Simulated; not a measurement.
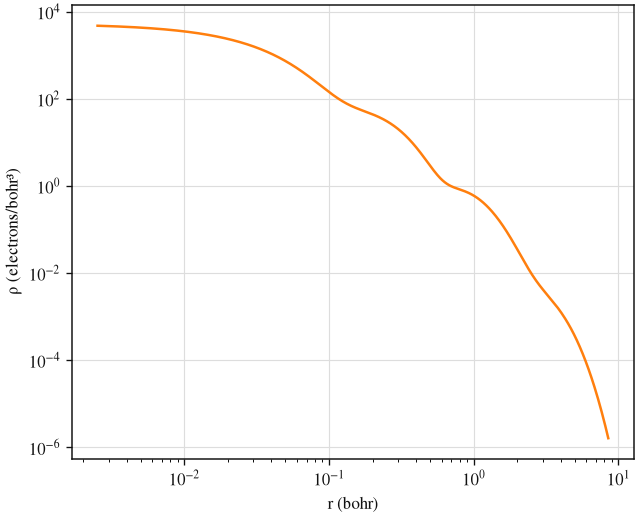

System: Ca⁺ (Z = 20, 19 electrons), configuration [Ar] 4s1 (high spin). All numbers are computed, not measured: non-relativistic Kohn-Sham, LB94 model potential, spin-polarised, spherical densities, point nucleus (the in-house radial solver).

The plot shows the electron density ρ(r) on a logarithmic scale.

**Read the plot.**

The density falls from 4800 electrons/bohr³ at the inner end (r = 0.0025 bohr) to 0.001 at r = 4.21 bohr, a common measure of the size of an atom or ion. The highest occupied orbital, 4s up (⟨r⟩ = 3.41 bohr, −12.7 eV), is also the most diffuse and sets the fall-off far out: over the last part drawn ln ρ falls by 1.6 per bohr, against 2√(−2ε) = 1.9 for the pure exponential. At the nucleus d ln ρ/dr is −40 per bohr, near the cusp value −2Z = −40. The steps in the slope mark the shells; the radial density has its minima at 0.12 and 0.66 bohr.

Timing: the run behind this took 3.9 s of wall time on one thread (processor not recorded).
